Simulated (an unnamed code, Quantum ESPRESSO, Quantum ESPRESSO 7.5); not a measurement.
# 1T-SnBr2, 1 layer: simulated STM images

What would a tunnelling microscope show on 1T-SnBr2, 1 layer at either bias?

Calculated with Quantum ESPRESSO 7.5; plane-wave DFT, LDA, GBRV ultrasoft pseudopotentials (geometry and cross-check by the unnamed code with PAW datasets; geometry under PBE).

## (1) The starting structure

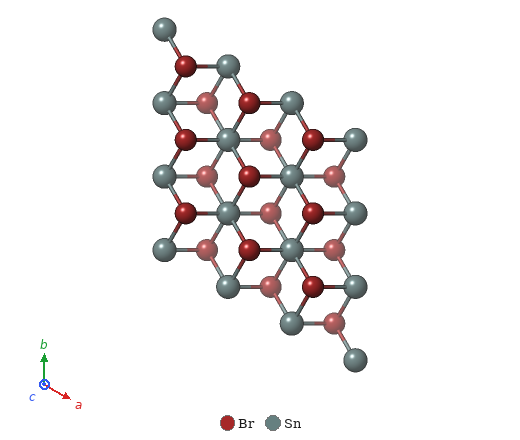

The cell as given, from above (bromine red, tin teal). 3×3×1 cells are drawn. Some periodic images of atoms are drawn too.

The cell holds 3 atoms: 2 Br and 1 Sn. Cell: a = 3.534 Å, b = 3.534 Å, c = 19.027 Å, α = 90.0°, β = 90.0°, γ = 120.0°. It derives from SnBr2. Vacuum lies along c.

This sheet is a model structure: its symmetry is held, and its stability is not tested here.

## (2) Geometry from the unnamed code

A relaxation in the unnamed code fixes the structure of this slab for the runs on it.

The input, input.yaml:

```yaml
crystal:
  lattice:
    - [3.534353, 0.0, 0.0]
    - [-1.7671765, 3.0608394839, 0.0]
    - [0.0, 0.0, 19.026718712]
  atoms:
    - { symbol: Br, position: [0.6666666667, 0.3333333333, 0.4204613586] }
    - { symbol: Sn, position: [0.0, 0.0, 0.5] }
    - { symbol: Br, position: [0.3333333333, 0.6666666667, 0.5795386414] }
kpoints:
  mp_grid: { grid: [12, 12, 1] }
hamiltonian:
  xc: pbe
scf:
  occupations: { method: fermi_dirac, width: 0.05 }
  convergence: { dr2_threshold: 1.0e-08 }
relax:
  f_tol: 0.02
output:
  write_potential: true
  write_density: true
  volumetric_format: npy
```

Started as:

```
> dft run input.yaml --threads 4 --pin off --max-ram 8192MiB --backend cpu --events-out ev --progress --plain --runs-dir out
```

Numbers of over 12 decimals in the logs are rounded to 6 here.

The log of the run:

```text
Engine: dft, aarch64-unknown-linux-gnu
Pseudopotentials: kind: paw
Pseudopotential: Br, paw, valence charge 7, recommended cutoff 420 eV (normal), Br.paw
Pseudopotential: Sn, paw, valence charge 14, recommended cutoff 420 eV (normal), Sn.paw
Functional definition: PBE
  parameter kappa = 0.804
  parameter beta = 0.066725
  exchange = pbe_x(kappa = kappa, mu = beta*pi^2/3)
  correlation = pbe_c(beta = beta)
Crystal: 3 atoms, lattice volume = 205.833 Å³
Basis set: ecut = 420 eV, 3993 PW (Γ), exchange–correlation on 48×48×256 points (8 copies of the dense FFT grid, shifted against one another)
Bands: 18, of which v1, the nominal top of the filled ones, is band 14 counted from 1 (13 counted from 0)
Symmetry: 12 space group operations
Space group: P-3m1 (ITA 164), of the structure as read, at distance tolerance 5.9e-5 Å
k-points: 19 of 144
Non-local potential: Br, projectors of the file, l = 0: 2, l = 1: 2, l = 2: 2
Non-local potential: Sn, projectors of the file, l = 0: 2, l = 1: 2, l = 2: 2, l = 3: 2
PAW form: soft (Blöchl's): semilocal exchange-correlation on the pseudo side does not see the compensation charge
PAW one-centre angular grid: Br, 110 points (default); XC on 64 Gauss nodes
PAW one-centre angular grid: Sn, 590 points (default); XC on 64 Gauss nodes
Initial density: superposition of atomic densities (neutral atoms: chi_scale 0, normalization atom), corrected by the library's trained network
Initial wavefunctions: pseudopotential atomic-orbital guess
Functional: x = pbe(κ = 0.804, μ = 0.219515), c = pbe(β = 0.066725)
SCF iter   1: F=—  HF=-11588.638809 eV  |F-HF|=—  |Δ(HF+E_count)|=         —  Δρ=2.74e-3  dr2=4.34e-2  ethr=1.77e-3  ⟨swp⟩=10.1  Hψ=2539  notcnv=0
preconditioner: auto → none  [insulator: Δε(μ)=0.914 eV  Ē_g=16.649 eV  σ=0.050 eV  W_gap=1.00  n_scr=10 (ndim 8)  ℏωp=13.7 eV  f_vac=0.649  D(μ)=0.00/eV (n_scr^D=0)  ε∞_Penn≈1.7]
SCF iter   2: F=—  HF=-11588.635372 eV  |F-HF|=—  |Δ(HF+E_count)|=   3.44e-3  Δρ=1.90e-3  dr2=2.07e-2  ethr=1.55e-4  ⟨swp⟩=3.4  Hψ=928  notcnv=0
SCF iter   3: F=—  HF=-11588.630945 eV  |F-HF|=—  |Δ(HF+E_count)|=   4.43e-3  Δρ=1.04e-3  dr2=1.47e-3  ethr=7.39e-5  ⟨swp⟩=2.4  Hψ=533  notcnv=0
SCF iter   4: F=—  HF=-11588.631356 eV  |F-HF|=—  |Δ(HF+E_count)|=   4.11e-4  Δρ=2.79e-4  dr2=8.91e-5  ethr=5.25e-6  ⟨swp⟩=2.4  Hψ=532  notcnv=0
SCF iter   5: F=—  HF=-11588.631438 eV  |F-HF|=—  |Δ(HF+E_count)|=   8.14e-5  Δρ=3.13e-5  dr2=2.03e-6  ethr=3.18e-7  ⟨swp⟩=2.5  Hψ=591  notcnv=0
SCF iter   6: F=—  HF=-11588.631422 eV  |F-HF|=—  |Δ(HF+E_count)|=   1.60e-5  Δρ=1.10e-5  dr2=2.65e-7  ethr=7.26e-9  ⟨swp⟩=2.2  Hψ=626  notcnv=0
SCF iter   7: F=—  HF=-11588.631421 eV  |F-HF|=—  |Δ(HF+E_count)|=   7.30e-8  Δρ=3.13e-6  dr2=3.56e-8  ethr=9.45e-10  ⟨swp⟩=2.0  Hψ=605  notcnv=0
SCF iter   8: F=-11588.631421 eV  HF=-11588.631421 eV  |F-HF|=5.46e-12  |Δ(HF+E_count)|=   1.03e-8  Δρ=2.63e-7  dr2=1.45e-10  ethr=3.57e-11  ⟨swp⟩=10.3  Hψ=2635  notcnv=0
SCF 1 converged in 8 iterations: F = -11588.631421 eV  dr2 = 1.45e-10
  greatest PAW one-centre occupation: 0.994 electrons in one spin orbital (limit 2), on the Sn atom at site 1 (counted from 0), in its partial waves of l = 2
relax step   1: F+E_penalty+E_count = -11588.63142146 eV  Δ(F+E_penalty+E_count) = +0.000e0 eV  max|allowed force component| = 5.676e0 eV/Å  Δτ_max = 0.0000 Å  (8 SCF iters, accepted)
Initial density: handed on by an earlier stage of this run
Initial wavefunctions: those handed on with the density
iter 1 solved again at ethr=3.77e-4 eV; its pass at ethr=3.10e-3 eV (dr2=1.05e-1 eV) is discarded
SCF iter   1: F=—  HF=-11590.459804 eV  |F-HF|=—  |Δ(HF+E_count)|=         —  Δρ=3.95e-3  dr2=1.04e-1  ethr=3.77e-4  ⟨swp⟩=1.4  Hψ=2287  notcnv=0
preconditioner: auto → none  [insulator: Δε(μ)=1.669 eV  Ē_g=16.108 eV  σ=0.050 eV  W_gap=1.00  n_scr=10 (ndim 8)  ℏωp=13.7 eV  f_vac=0.628  D(μ)=0.00/eV (n_scr^D=0)  ε∞_Penn≈1.7]
SCF iter   2: F=—  HF=-11590.455666 eV  |F-HF|=—  |Δ(HF+E_count)|=   4.14e-3  Δρ=2.65e-3  dr2=8.13e-2  ethr=3.71e-4  ⟨swp⟩=4.3  Hψ=857  notcnv=0
SCF iter   3: F=—  HF=-11590.436428 eV  |F-HF|=—  |Δ(HF+E_count)|=   1.92e-2  Δρ=1.12e-3  dr2=1.61e-3  ethr=2.90e-4  ⟨swp⟩=2.9  Hψ=621  notcnv=0
SCF iter   4: F=—  HF=-11590.436626 eV  |F-HF|=—  |Δ(HF+E_count)|=   1.98e-4  Δρ=1.70e-4  dr2=3.86e-5  ethr=5.74e-6  ⟨swp⟩=2.1  Hψ=508  notcnv=0
SCF iter   5: F=—  HF=-11590.436651 eV  |F-HF|=—  |Δ(HF+E_count)|=   2.47e-5  Δρ=3.72e-5  dr2=2.06e-6  ethr=1.38e-7  ⟨swp⟩=2.0  Hψ=608  notcnv=0
SCF iter   6: F=—  HF=-11590.436628 eV  |F-HF|=—  |Δ(HF+E_count)|=   2.28e-5  Δρ=5.37e-6  dr2=4.89e-8  ethr=7.34e-9  ⟨swp⟩=2.3  Hψ=558  notcnv=0
SCF iter   7: F=-11590.436628 eV  HF=-11590.436628 eV  |F-HF|=2.36e-11  |Δ(HF+E_count)|=   8.65e-9  Δρ=1.09e-6  dr2=1.62e-9  ethr=3.57e-11  ⟨swp⟩=10.4  Hψ=2635  notcnv=0
SCF 2 converged in 7 iterations: F = -11590.436628 eV  dr2 = 1.62e-9
  greatest PAW one-centre occupation: 0.993 electrons in one spin orbital (limit 2), on the Sn atom at site 1 (counted from 0), in its partial waves of l = 2
relax step   2: F+E_penalty+E_count = -11590.43662813 eV  Δ(F+E_penalty+E_count) = -1.805e0 eV  max|allowed force component| = 3.597e0 eV/Å  Δτ_max = 0.1950 Å  (7 SCF iters, accepted)
iter 1 solved again at ethr=6.01e-4 eV; its pass at ethr=3.10e-3 eV (dr2=1.68e-1 eV) is discarded
SCF iter   1: F=—  HF=-11591.494387 eV  |F-HF|=—  |Δ(HF+E_count)|=         —  Δρ=4.34e-3  dr2=1.63e-1  ethr=6.01e-4  ⟨swp⟩=1.6  Hψ=2040  notcnv=0
preconditioner: auto → none  [insulator: Δε(μ)=1.581 eV  Ē_g=15.710 eV  σ=0.050 eV  W_gap=1.00  n_scr=10 (ndim 8)  ℏωp=13.7 eV  f_vac=0.609  D(μ)=0.00/eV (n_scr^D=0)  ε∞_Penn≈1.8]
SCF iter   2: F=—  HF=-11591.499034 eV  |F-HF|=—  |Δ(HF+E_count)|=   4.65e-3  Δρ=3.83e-3  dr2=1.96e-1  ethr=5.81e-4  ⟨swp⟩=3.9  Hψ=851  notcnv=0
SCF iter   3: F=—  HF=-11591.457523 eV  |F-HF|=—  |Δ(HF+E_count)|=   4.15e-2  Δρ=1.22e-3  dr2=2.55e-3  ethr=5.81e-4  ⟨swp⟩=3.0  Hψ=664  notcnv=0
SCF iter   4: F=—  HF=-11591.457359 eV  |F-HF|=—  |Δ(HF+E_count)|=   1.64e-4  Δρ=2.09e-4  dr2=7.02e-5  ethr=9.10e-6  ⟨swp⟩=2.0  Hψ=528  notcnv=0
SCF iter   5: F=—  HF=-11591.457391 eV  |F-HF|=—  |Δ(HF+E_count)|=   3.21e-5  Δρ=7.63e-5  dr2=8.40e-6  ethr=2.51e-7  ⟨swp⟩=2.6  Hψ=637  notcnv=0
SCF iter   6: F=—  HF=-11591.457372 eV  |F-HF|=—  |Δ(HF+E_count)|=   1.88e-5  Δρ=1.57e-5  dr2=3.44e-7  ethr=3.00e-8  ⟨swp⟩=2.1  Hψ=566  notcnv=0
SCF iter   7: F=—  HF=-11591.457372 eV  |F-HF|=—  |Δ(HF+E_count)|=   1.54e-7  Δρ=1.94e-6  dr2=1.00e-8  ethr=1.23e-9  ⟨swp⟩=2.1  Hψ=610  notcnv=0
SCF iter   8: F=-11591.457372 eV  HF=-11591.457372 eV  |F-HF|=3.31e-10  |Δ(HF+E_count)|=   3.17e-9  Δρ=6.33e-7  dr2=5.04e-10  ethr=3.57e-11  ⟨swp⟩=10.0  Hψ=2385  notcnv=0
SCF 3 converged in 8 iterations: F = -11591.457372 eV  dr2 = 5.04e-10
relax step   3: F+E_penalty+E_count = -11591.45737173 eV  Δ(F+E_penalty+E_count) = -1.021e0 eV  max|allowed force component| = 1.681e0 eV/Å  Δτ_max = 0.1950 Å  (8 SCF iters, accepted)
[...]
relax step   4: F+E_penalty+E_count = -11591.79007431 eV  Δ(F+E_penalty+E_count) = -3.327e-1 eV  max|allowed force component| = 2.512e-1 eV/Å  Δτ_max = 0.1779 Å  (8 SCF iters, accepted)
[...]
relax step   5: F+E_penalty+E_count = -11591.79924764 eV  Δ(F+E_penalty+E_count) = -9.173e-3 eV  max|allowed force component| = 2.700e-2 eV/Å  Δτ_max = 0.0416 Å  (7 SCF iters, accepted)
SCF iter   1: F=—  HF=-11591.799392 eV  |F-HF|=—  |Δ(HF+E_count)|=         —  Δρ=1.11e-4  dr2=1.27e-4  ethr=4.66e-6  ⟨swp⟩=2.1  Hψ=847  notcnv=0
preconditioner: auto → none  [insulator: Δε(μ)=1.276 eV  Ē_g=15.354 eV  σ=0.050 eV  W_gap=1.00  n_scr=10 (ndim 8)  ℏωp=13.7 eV  f_vac=0.589  D(μ)=0.00/eV (n_scr^D=0)  ε∞_Penn≈1.8]
SCF iter   2: F=—  HF=-11591.799417 eV  |F-HF|=—  |Δ(HF+E_count)|=   2.53e-5  Δρ=1.34e-4  dr2=2.70e-4  ethr=4.54e-7  ⟨swp⟩=2.0  Hψ=622  notcnv=0
SCF iter   3: F=—  HF=-11591.799368 eV  |F-HF|=—  |Δ(HF+E_count)|=   4.96e-5  Δρ=2.41e-5  dr2=1.26e-6  ethr=4.54e-7  ⟨swp⟩=2.0  Hψ=439  notcnv=0
SCF iter   4: F=—  HF=-11591.799361 eV  |F-HF|=—  |Δ(HF+E_count)|=   7.04e-6  Δρ=4.81e-6  dr2=3.32e-8  ethr=4.51e-9  ⟨swp⟩=2.0  Hψ=513  notcnv=0
SCF iter   5: F=-11591.799361 eV  HF=-11591.799361 eV  |F-HF|=5.73e-10  |Δ(HF+E_count)|=  4.82e-10  Δρ=1.58e-6  dr2=2.95e-9  ethr=3.57e-11  ⟨swp⟩=10.1  Hψ=2523  notcnv=0
SCF 6 converged in 5 iterations: F = -11591.799361 eV  dr2 = 2.95e-9
relax step   6: F+E_penalty+E_count = -11591.79936078 eV  Δ(F+E_penalty+E_count) = -1.131e-4 eV  max|allowed force component| = 3.753e-4 eV/Å  Δτ_max = 0.0041 Å  (5 SCF iters, accepted)
NSCF: frozen V_eff on 19 k-points
the band table was solved once a step of the walk had ended and its energy, with any forces and stress, was formed, with the checks that follow a solve (2356 applications of the Hamiltonian). They found nothing against the state; the energy, forces and stress were not computed again (output.eigenvalues in the input reference)
SCF converged after 5 iterations
Free energy (F): -11591.799361 eV
Harris-Foulkes:  -11591.799361 eV  (|F-HF|=5.73e-10)
Internal energy: -11591.799360 eV  (E = F + TS)
E sigma→0 (E₀):  -11591.799360 eV
Entropy (-TS):   -0.000001 eV (-0.000 meV/atom)
Fermi energy:    -0.597031 eV
--- Per-component energies (eV) ---
  E_band       = -343.495401
  E_kinetic    = 454.274543
  E_local      = -11815.592004  (includes V_loc(G=0)·N_el)
  E_nonlocal   = 108.088653
  E_hartree    = 5792.695313
  E_xc         = -913.098824
  E_vxc        = -304.718004  (∫ρ·V_xc dr)
  E_paw        = -8625.176641  (= ΣΔE_a)
  E_vpaw       = -370.937178  (= ΣTr[D̂ρ^β])
  E_aug_tail   = -0.000001  (compensation charges beyond the density's cutoff)
  E_ewald      = 3407.009600
  E_smearing   = -0.000001  (= −TS)
  E_closure    = 0.000000  (closes the sum)
  Σ components = -11591.799361   (vs F -11591.799361, Δ=0.00e0)
--- Forces (eV/Å), atoms counted from 1 ---
  atom   1  Br    -0.00000000     0.00000000     0.00037532
  atom   2  Sn     0.00000000    -0.00000000     0.00000000
  atom   3  Br     0.00000000    -0.00000000    -0.00037532
  max |Σ_I F_I| component: 1.85e-17 eV/Å
--- Band table (eV; the first three rows and the last of 19) ---
  k-point 0: bands = [... 10 lower, -1.7557, -1.6989, -1.6652, -1.6652, 2.3664, 4.4019, 4.5823, 4.5823]
  k-point 1: bands = [... 10 lower, -2.0770, -1.8565, -1.7147, -1.4015, 2.6715, 3.8081, 4.4738, 4.5493]
  k-point 2: bands = [... 10 lower, -2.9158, -2.0994, -1.8614, -1.2858, 2.4623, 3.1975, 4.1734, 4.7872]
  k-point 18: bands = [... 10 lower, -4.9410, -3.7696, -3.7696, -2.1530, 0.5804, 0.5804, 3.2984, 7.8139]
--- Relaxed structure (6 steps of the walk, 6 accepted, 0 SCFs on fresh bases) ---
  F+E_penalty+E_count = -11591.79936078 eV   max|allowed force component| = 3.753e-4 eV/Å
  atoms:
    - { symbol: Br, position: [0.666667, 0.333333, 0.388645] }
    - { symbol: Sn, position: [0, 0, 0.5] }
    - { symbol: Br, position: [0.333333, 0.666667, 0.611355] }
```

Wall time 5.2 s (4 threads of Arm Neoverse V2, shared host); peak memory 0.56 GiB; 19 s of CPU time.

The steps of the relaxation:

```
step  energy less that of the first step (eV)  largest force component (eV/Å)
   1                                   0.0000                          5.6759
   2                                  -1.8052                          3.5975
   3                                  -2.8260                          1.6812
   4                                  -3.1587                          0.2512
   5                                  -3.1678                          0.0270
   6                                  -3.1679                          0.0004
```

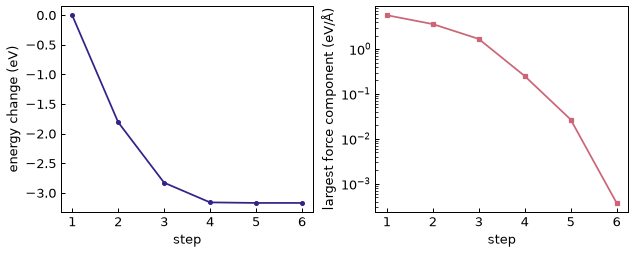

Energy and largest force along the relaxation.

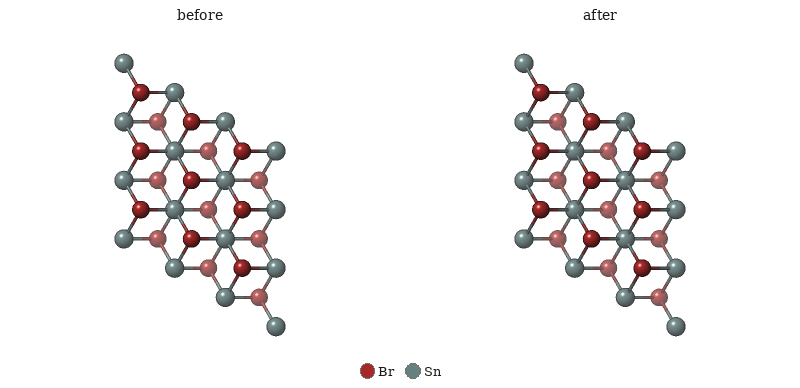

Before and after, at one scale.

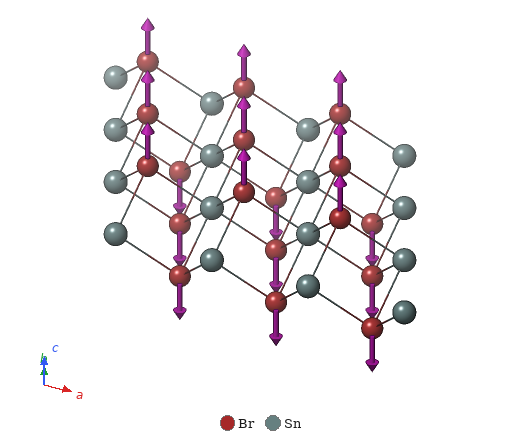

Displacements in the relaxation, exaggerated; the longest in the cell stands for 0.61 Å. 3×3×1 cells are drawn. Some periodic images of atoms are drawn too.

The atoms that moved most (Å):

```
atom     dx     dy      dz  length
 Br3  0.000  0.000   0.605   0.605
 Br1  0.000  0.000  -0.605   0.605
```

Final coordinates:

```xyz
3
Lattice="3.5344 0.0000 0.0000 -1.7672 3.0608 0.0000 0.0000 0.0000 19.0267" Properties=species:S:1:pos:R:3
Br    1.7672    1.0203    7.3946
Sn    0.0000    0.0000    9.5134
Br    0.0000    2.0406   11.6321
```

The relaxation lowers the energy by 1056 meV an atom.

Numbers from this step:

```
free energy         : -11591.7994 eV
Fermi energy        : -0.5970 eV
gap by band count   : 1.279 eV
symmetry operations : 12
```

[end of part 1 of 4]

[Logs are printed without paths, hosts, clocks, repeated set-up lines and the standing remarks that a program may print on its own settings, such as how far it seeks lower states.]

[Hosts, paths, dates, database ids (printed as entryN), source tags and the programs' standing remarks are cut or masked in the printed files.]

[Maps of the electrostatic potential energy from the unnamed code leave out the sawtooth potential of an applied field or a dipole correction, so their vacuum need not be flat; planar profiles and work functions include it.]
